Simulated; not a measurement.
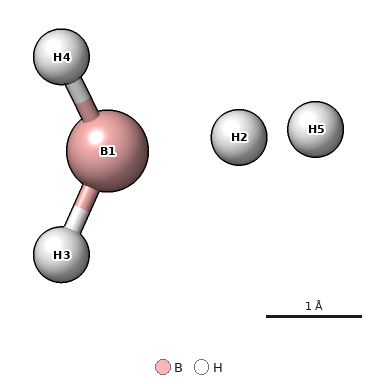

Figure 1. The structure as given in the input (ball-and-stick view, seen at a tilt; atoms are numbered from 1 in the order of the input).

# Molecular dynamics, with input and output: BH₄ (part 1 of 3)

The run: molecular dynamics of BH₄, multiplicity 2. Method and program: UKS BHLYP/def2-SVP.

It belongs to a series of runs on one base structure; here: dynamics from the highest image of the converged band. Figures and captions count atoms from 1; the log counts them from 0 in places.

### The input
```yaml
crystal:
  periodic: [false, false, false]
  atoms:
    - { symbol: B, position_ang: [0.0, -0.000777, -0.05517] }
    - { symbol: H, position_ang: [0.0, -0.000896, 1.499315] }
    - { symbol: H, position_ang: [1.063738, 0.000438, -0.599151] }
    - { symbol: H, position_ang: [-1.063738, 0.000438, -0.599151] }
    - { symbol: H, position_ang: [-1.0e-06, 0.000798, 2.404155] }
magnetization:
  spin_polarized: true
  initial_magnetization: 1
basis:
  gaussian: { orbitals: def2-SVP }
hamiltonian:
  xc: { name: BHLYP }
md:
  timestep: 0.5
  n_steps: 200
  ensemble: nve
  temperature: 300.0
  initial_velocities: maxwell_boltzmann
  seed: 11001
```

Run on 1 thread of Arm Neoverse V1, 24 GiB of memory available, shared host.

Run as:
```bash
dft run input.yaml --threads 1 --pin off --max-ram 2048MiB --backend cpu --events-out ev --progress --plain --runs-dir out
```

### Log
```
Engine: dft, aarch64-unknown-linux-gnu
Functional definition: BHLYP
  parameter a = 0.5
  exchange = (1 - a)*b88_x + a*exact_x
  correlation = lyp_c
381 factors; integrals over basis functions are off by at most 4.0e-4 eV
mean field evaluation 1: about -735.7344 eV, gradient 5.0e0 eV
mean field evaluation 2: about -735.9855 eV, gradient 1.5e0 eV
mean field evaluation 4: about -736.0170 eV, gradient 2.0e-1 eV
mean field evaluation 8: about -736.0168 eV, gradient 2.8e-3 eV
mean field evaluation 16: about -736.0168 eV, gradient 2.3e-5 eV
mean field -736.01679319 eV, -27.0481182596 hartree, gradient 2.3e-5 eV, S^2 0.762388; 2 other end points of the search recorded, 0 dependent functions left out
the calculation of the forces begins
reference -736.01693653 eV, -27.0481235274 hartree; 5, 4 occupied and 29, 30 virtual orbitals, 381 factors
md step     0: t =     0.00 fs  T =   300.0 K  F+E_penalty+E_count = -736.01679319 eV  E_kin = 0.116334 eV  conserved = -735.90045919 eV  (38 SCF iters)
these checks for a lower state are left out or cut short: starts, cluster_reference, orbital_swaps, neighbouring_geometries, increment
381 factors; integrals over basis functions are off by at most 4.0e-4 eV
mean field -736.01452202 eV, -27.0480347957 hartree, gradient 2.0e-5 eV, S^2 0.762674; 0 other end points of the search recorded, 0 dependent functions left out
the calculation of the forces begins
reference -736.01466541 eV, -27.0480400650 hartree; 5, 4 occupied and 29, 30 virtual orbitals, 381 factors
md step     1: t =     0.50 fs  T =   294.2 K  F+E_penalty+E_count = -736.01452202 eV  E_kin = 0.114085 eV  conserved = -735.90043676 eV  (28 SCF iters)
[... from here on the SCF iterations and repeated set-up lines of each step are left out, up to the last step ...]
md step     2: t =     1.00 fs  T =   279.4 K  F+E_penalty+E_count = -736.00868749 eV  E_kin = 0.108339 eV  conserved = -735.90034815 eV  (28 SCF iters)
md step     3: t =     1.50 fs  T =   259.2 K  F+E_penalty+E_count = -736.00072349 eV  E_kin = 0.100510 eV  conserved = -735.90021354 eV  (28 SCF iters)
md step     4: t =     2.00 fs  T =   239.0 K  F+E_penalty+E_count = -735.99276235 eV  E_kin = 0.092689 eV  conserved = -735.90007328 eV  (28 SCF iters)
md step     5: t =     2.50 fs  T =   224.4 K  F+E_penalty+E_count = -735.98700804 eV  E_kin = 0.087034 eV  conserved = -735.89997437 eV  (27 SCF iters)
md step     6: t =     3.00 fs  T =   219.4 K  F+E_penalty+E_count = -735.98501822 eV  E_kin = 0.085068 eV  conserved = -735.89995017 eV  (27 SCF iters)
md step     7: t =     3.50 fs  T =   224.9 K  F+E_penalty+E_count = -735.98719857 eV  E_kin = 0.087194 eV  conserved = -735.90000413 eV  (27 SCF iters)
md step     8: t =     4.00 fs  T =   238.9 K  F+E_penalty+E_count = -735.99274871 eV  E_kin = 0.092641 eV  conserved = -735.90010821 eV  (27 SCF iters)
md step     9: t =     4.50 fs  T =   257.5 K  F+E_penalty+E_count = -736.00008460 eV  E_kin = 0.099868 eV  conserved = -735.90021685 eV  (28 SCF iters)
md step    10: t =     5.00 fs  T =   276.6 K  F+E_penalty+E_count = -736.00753203 eV  E_kin = 0.107244 eV  conserved = -735.90028757 eV  (27 SCF iters)
md step    11: t =     5.50 fs  T =   293.2 K  F+E_penalty+E_count = -736.01398590 eV  E_kin = 0.113690 eV  conserved = -735.90029634 eV  (27 SCF iters)
md step    12: t =     6.00 fs  T =   307.0 K  F+E_penalty+E_count = -736.01929863 eV  E_kin = 0.119056 eV  conserved = -735.90024262 eV  (27 SCF iters)
md step    13: t =     6.50 fs  T =   320.2 K  F+E_penalty+E_count = -736.02431521 eV  E_kin = 0.124170 eV  conserved = -735.90014534 eV  (26 SCF iters)
md step    14: t =     7.00 fs  T =   336.7 K  F+E_penalty+E_count = -736.03060547 eV  E_kin = 0.130570 eV  conserved = -735.90003587 eV  (27 SCF iters)
md step    15: t =     7.50 fs  T =   361.1 K  F+E_penalty+E_count = -736.03999833 eV  E_kin = 0.140046 eV  conserved = -735.89995225 eV  (26 SCF iters)
md step    16: t =     8.00 fs  T =   397.3 K  F+E_penalty+E_count = -736.05401278 eV  E_kin = 0.154078 eV  conserved = -735.89993488 eV  (26 SCF iters)
md step    17: t =     8.50 fs  T =   446.7 K  F+E_penalty+E_count = -736.07325739 eV  E_kin = 0.173236 eV  conserved = -735.90002157 eV  (26 SCF iters)
md step    18: t =     9.00 fs  T =   507.1 K  F+E_penalty+E_count = -736.09688031 eV  E_kin = 0.196642 eV  conserved = -735.90023782 eV  (25 SCF iters)
md step    19: t =     9.50 fs  T =   571.6 K  F+E_penalty+E_count = -736.12222235 eV  E_kin = 0.221644 eV  conserved = -735.90057829 eV  (24 SCF iters)
md step    20: t =    10.00 fs  T =   629.1 K  F+E_penalty+E_count = -736.14493922 eV  E_kin = 0.243955 eV  conserved = -735.90098437 eV  (24 SCF iters)
md step    21: t =    10.50 fs  T =   666.8 K  F+E_penalty+E_count = -736.15991370 eV  E_kin = 0.258583 eV  conserved = -735.90133023 eV  (24 SCF iters)
md step    22: t =    11.00 fs  T =   674.8 K  F+E_penalty+E_count = -736.16312389 eV  E_kin = 0.261679 eV  conserved = -735.90144472 eV  (23 SCF iters)
md step    23: t =    11.50 fs  T =   652.2 K  F+E_penalty+E_count = -736.15410211 eV  E_kin = 0.252913 eV  conserved = -735.90118932 eV  (23 SCF iters)
md step    24: t =    12.00 fs  T =   611.7 K  F+E_penalty+E_count = -736.13780238 eV  E_kin = 0.237223 eV  conserved = -735.90057897 eV  (22 SCF iters)
md step    25: t =    12.50 fs  T =   578.4 K  F+E_penalty+E_count = -736.12415338 eV  E_kin = 0.224295 eV  conserved = -735.89985865 eV  (23 SCF iters)
md step    26: t =    13.00 fs  T =   580.0 K  F+E_penalty+E_count = -736.12432316 eV  E_kin = 0.224909 eV  conserved = -735.89941430 eV  (22 SCF iters)
md step    27: t =    13.50 fs  T =   633.3 K  F+E_penalty+E_count = -736.14509468 eV  E_kin = 0.245576 eV  conserved = -735.89951831 eV  (23 SCF iters)
md step    28: t =    14.00 fs  T =   734.6 K  F+E_penalty+E_count = -736.18497012 eV  E_kin = 0.284849 eV  conserved = -735.90012158 eV  (23 SCF iters)
md step    29: t =    14.50 fs  T =   861.2 K  F+E_penalty+E_count = -736.23487818 eV  E_kin = 0.333971 eV  conserved = -735.90090752 eV  (24 SCF iters)
md step    30: t =    15.00 fs  T =   983.0 K  F+E_penalty+E_count = -736.28274489 eV  E_kin = 0.381203 eV  conserved = -735.90154146 eV  (23 SCF iters)
md step    31: t =    15.50 fs  T =  1074.3 K  F+E_penalty+E_count = -736.31846290 eV  E_kin = 0.416603 eV  conserved = -735.90185979 eV  (23 SCF iters)
md step    32: t =    16.00 fs  T =  1120.8 K  F+E_penalty+E_count = -736.33651084 eV  E_kin = 0.434635 eV  conserved = -735.90187549 eV  (23 SCF iters)
md step    33: t =    16.50 fs  T =  1120.0 K  F+E_penalty+E_count = -736.33598805 eV  E_kin = 0.434307 eV  conserved = -735.90168128 eV  (23 SCF iters)
md step    34: t =    17.00 fs  T =  1077.9 K  F+E_penalty+E_count = -736.31936299 eV  E_kin = 0.417995 eV  conserved = -735.90136812 eV  (23 SCF iters)
md step    35: t =    17.50 fs  T =  1006.1 K  F+E_penalty+E_count = -736.29113128 eV  E_kin = 0.390133 eV  conserved = -735.90099847 eV  (23 SCF iters)
md step    36: t =    18.00 fs  T =   918.6 K  F+E_penalty+E_count = -736.25683161 eV  E_kin = 0.356218 eV  conserved = -735.90061366 eV  (23 SCF iters)
md step    37: t =    18.50 fs  T =   830.6 K  F+E_penalty+E_count = -736.22235525 eV  E_kin = 0.322107 eV  conserved = -735.90024859 eV  (23 SCF iters)
md step    38: t =    19.00 fs  T =   756.7 K  F+E_penalty+E_count = -736.19336524 eV  E_kin = 0.293429 eV  conserved = -735.89993652 eV  (23 SCF iters)
md step    39: t =    19.50 fs  T =   709.2 K  F+E_penalty+E_count = -736.17473819 eV  E_kin = 0.275028 eV  conserved = -735.89971009 eV  (23 SCF iters)
md step    40: t =    20.00 fs  T =   697.4 K  F+E_penalty+E_count = -736.17002352 eV  E_kin = 0.270424 eV  conserved = -735.89959918 eV  (23 SCF iters)
md step    41: t =    20.50 fs  T =   725.5 K  F+E_penalty+E_count = -736.18095341 eV  E_kin = 0.281324 eV  conserved = -735.89962966 eV  (23 SCF iters)
md step    42: t =    21.00 fs  T =   792.2 K  F+E_penalty+E_count = -736.20703425 eV  E_kin = 0.307213 eV  conserved = -735.89982089 eV  (23 SCF iters)
md step    43: t =    21.50 fs  T =   889.9 K  F+E_penalty+E_count = -736.24526685 eV  E_kin = 0.345087 eV  conserved = -735.90017969 eV  (23 SCF iters)
md step    44: t =    22.00 fs  T =  1004.2 K  F+E_penalty+E_count = -736.29009679 eV  E_kin = 0.389408 eV  conserved = -735.90068857 eV  (22 SCF iters)
md step    45: t =    22.50 fs  T =  1115.3 K  F+E_penalty+E_count = -736.33377760 eV  E_kin = 0.432489 eV  conserved = -735.90128821 eV  (22 SCF iters)
md step    46: t =    23.00 fs  T =  1200.6 K  F+E_penalty+E_count = -736.36740844 eV  E_kin = 0.465551 eV  conserved = -735.90185713 eV  (22 SCF iters)
md step    47: t =    23.50 fs  T =  1239.6 K  F+E_penalty+E_count = -736.38290727 eV  E_kin = 0.480699 eV  conserved = -735.90220798 eV  (22 SCF iters)
md step    48: t =    24.00 fs  T =  1221.7 K  F+E_penalty+E_count = -736.37588321 eV  E_kin = 0.473747 eV  conserved = -735.90213619 eV  (22 SCF iters)
md step    49: t =    24.50 fs  T =  1152.9 K  F+E_penalty+E_count = -736.34860542 eV  E_kin = 0.447069 eV  conserved = -735.90153606 eV  (22 SCF iters)
md step    50: t =    25.00 fs  T =  1059.3 K  F+E_penalty+E_count = -736.31130185 eV  E_kin = 0.410756 eV  conserved = -735.90054540 eV  (22 SCF iters)
md step    51: t =    25.50 fs  T =   980.4 K  F+E_penalty+E_count = -736.27976719 eV  E_kin = 0.380187 eV  conserved = -735.89958027 eV  (23 SCF iters)
md step    52: t =    26.00 fs  T =   953.8 K  F+E_penalty+E_count = -736.26899039 eV  E_kin = 0.369860 eV  conserved = -735.89913019 eV  (21 SCF iters)
md step    53: t =    26.50 fs  T =   996.7 K  F+E_penalty+E_count = -736.28591305 eV  E_kin = 0.386502 eV  conserved = -735.89941085 eV  (21 SCF iters)
md step    54: t =    27.00 fs  T =  1098.7 K  F+E_penalty+E_count = -736.32625213 eV  E_kin = 0.426038 eV  conserved = -735.90021385 eV  (21 SCF iters)
md step    55: t =    27.50 fs  T =  1228.6 K  F+E_penalty+E_count = -736.37751445 eV  E_kin = 0.476416 eV  conserved = -735.90109808 eV  (21 SCF iters)
md step    56: t =    28.00 fs  T =  1350.5 K  F+E_penalty+E_count = -736.42543994 eV  E_kin = 0.523712 eV  conserved = -735.90172844 eV  (21 SCF iters)
md step    57: t =    28.50 fs  T =  1437.1 K  F+E_penalty+E_count = -736.45925704 eV  E_kin = 0.557260 eV  conserved = -735.90199736 eV  (21 SCF iters)
md step    58: t =    29.00 fs  T =  1474.3 K  F+E_penalty+E_count = -736.47366178 eV  E_kin = 0.571702 eV  conserved = -735.90195989 eV  (21 SCF iters)
md step    59: t =    29.50 fs  T =  1461.0 K  F+E_penalty+E_count = -736.46826700 eV  E_kin = 0.566547 eV  conserved = -735.90171951 eV  (21 SCF iters)
md step    60: t =    30.00 fs  T =  1404.8 K  F+E_penalty+E_count = -736.44613645 eV  E_kin = 0.544770 eV  conserved = -735.90136637 eV  (21 SCF iters)
md step    61: t =    30.50 fs  T =  1318.8 K  F+E_penalty+E_count = -736.41238233 eV  E_kin = 0.511416 eV  conserved = -735.90096682 eV  (22 SCF iters)
md step    62: t =    31.00 fs  T =  1218.5 K  F+E_penalty+E_count = -736.37306896 eV  E_kin = 0.472498 eV  conserved = -735.90057047 eV  (21 SCF iters)
md step    63: t =    31.50 fs  T =  1119.6 K  F+E_penalty+E_count = -736.33436184 eV  E_kin = 0.434145 eV  conserved = -735.90021660 eV  (22 SCF iters)
md step    64: t =    32.00 fs  T =  1036.4 K  F+E_penalty+E_count = -736.30184135 eV  E_kin = 0.401904 eV  conserved = -735.89993774 eV  (22 SCF iters)
md step    65: t =    32.50 fs  T =   980.4 K  F+E_penalty+E_count = -736.27993722 eV  E_kin = 0.380176 eV  conserved = -735.89976158 eV  (21 SCF iters)
md step    66: t =    33.00 fs  T =   958.6 K  F+E_penalty+E_count = -736.27145528 eV  E_kin = 0.371743 eV  conserved = -735.89971245 eV  (22 SCF iters)
md step    67: t =    33.50 fs  T =   973.2 K  F+E_penalty+E_count = -736.27718081 eV  E_kin = 0.377370 eV  conserved = -735.89981046 eV  (21 SCF iters)
md step    68: t =    34.00 fs  T =  1019.9 K  F+E_penalty+E_count = -736.29557986 eV  E_kin = 0.395514 eV  conserved = -735.90006602 eV  (21 SCF iters)
md step    69: t =    34.50 fs  T =  1088.8 K  F+E_penalty+E_count = -736.32268926 eV  E_kin = 0.422222 eV  conserved = -735.90046766 eV  (21 SCF iters)
md step    70: t =    35.00 fs  T =  1164.1 K  F+E_penalty+E_count = -736.35237418 eV  E_kin = 0.451408 eV  conserved = -735.90096594 eV  (21 SCF iters)
md step    71: t =    35.50 fs  T =  1226.8 K  F+E_penalty+E_count = -736.37718763 eV  E_kin = 0.475729 eV  conserved = -735.90145844 eV  (21 SCF iters)
md step    72: t =    36.00 fs  T =  1259.0 K  F+E_penalty+E_count = -736.39002067 eV  E_kin = 0.488229 eV  conserved = -735.90179158 eV  (21 SCF iters)
md step    73: t =    36.50 fs  T =  1249.8 K  F+E_penalty+E_count = -736.38645584 eV  E_kin = 0.484654 eV  conserved = -735.90180218 eV  (22 SCF iters)
md step    74: t =    37.00 fs  T =  1201.0 K  F+E_penalty+E_count = -736.36713964 eV  E_kin = 0.465731 eV  conserved = -735.90140875 eV  (21 SCF iters)
md step    75: t =    37.50 fs  T =  1129.7 K  F+E_penalty+E_count = -736.33879780 eV  E_kin = 0.438080 eV  conserved = -735.90071737 eV  (21 SCF iters)
md step    76: t =    38.00 fs  T =  1063.5 K  F+E_penalty+E_count = -736.31244521 eV  E_kin = 0.412412 eV  conserved = -735.90003360 eV  (23 SCF iters)
md step    77: t =    38.50 fs  T =  1029.1 K  F+E_penalty+E_count = -736.29876404 eV  E_kin = 0.399062 eV  conserved = -735.89970193 eV  (23 SCF iters)
md step    78: t =    39.00 fs  T =  1039.8 K  F+E_penalty+E_count = -736.30305460 eV  E_kin = 0.403195 eV  conserved = -735.89985998 eV  (23 SCF iters)
md step    79: t =    39.50 fs  T =  1090.5 K  F+E_penalty+E_count = -736.32320975 eV  E_kin = 0.422860 eV  conserved = -735.90034937 eV  (23 SCF iters)
md step    80: t =    40.00 fs  T =  1163.2 K  F+E_penalty+E_count = -736.35193893 eV  E_kin = 0.451061 eV  conserved = -735.90087810 eV  (22 SCF iters)
md step    81: t =    40.50 fs  T =  1237.2 K  F+E_penalty+E_count = -736.38100201 eV  E_kin = 0.479756 eV  conserved = -735.90124613 eV  (22 SCF iters)
md step    82: t =    41.00 fs  T =  1296.7 K  F+E_penalty+E_count = -736.40427184 eV  E_kin = 0.502852 eV  conserved = -735.90141967 eV  (21 SCF iters)
md step    83: t =    41.50 fs  T =  1333.2 K  F+E_penalty+E_count = -736.41845202 eV  E_kin = 0.516996 eV  conserved = -735.90145608 eV  (21 SCF iters)
md step    84: t =    42.00 fs  T =  1343.5 K  F+E_penalty+E_count = -736.42238733 eV  E_kin = 0.520979 eV  conserved = -735.90140877 eV  (21 SCF iters)
md step    85: t =    42.50 fs  T =  1328.0 K  F+E_penalty+E_count = -736.41628791 eV  E_kin = 0.514980 eV  conserved = -735.90130781 eV  (21 SCF iters)
md step    86: t =    43.00 fs  T =  1289.9 K  F+E_penalty+E_count = -736.40135406 eV  E_kin = 0.500203 eV  conserved = -735.90115111 eV  (21 SCF iters)
md step    87: t =    43.50 fs  T =  1234.7 K  F+E_penalty+E_count = -736.37974850 eV  E_kin = 0.478810 eV  conserved = -735.90093865 eV  (21 SCF iters)
md step    88: t =    44.00 fs  T =  1170.5 K  F+E_penalty+E_count = -736.35456836 eV  E_kin = 0.453885 eV  conserved = -735.90068292 eV  (21 SCF iters)
md step    89: t =    44.50 fs  T =  1106.9 K  F+E_penalty+E_count = -736.32963309 eV  E_kin = 0.429221 eV  conserved = -735.90041203 eV  (21 SCF iters)
md step    90: t =    45.00 fs  T =  1054.4 K  F+E_penalty+E_count = -736.30903037 eV  E_kin = 0.408864 eV  conserved = -735.90016658 eV  (21 SCF iters)
md step    91: t =    45.50 fs  T =  1022.4 K  F+E_penalty+E_count = -736.29646777 eV  E_kin = 0.396475 eV  conserved = -735.89999311 eV  (21 SCF iters)
md step    92: t =    46.00 fs  T =  1017.6 K  F+E_penalty+E_count = -736.29453874 eV  E_kin = 0.394604 eV  conserved = -735.89993494 eV  (21 SCF iters)
```

Time and hardware: the BHLYP/def2-SVP dynamics run behind this (5 atoms in its input) took 1.7 min of wall time on one thread of Arm Neoverse V1. The machine was shared, so the time is rough. The program was a development build.
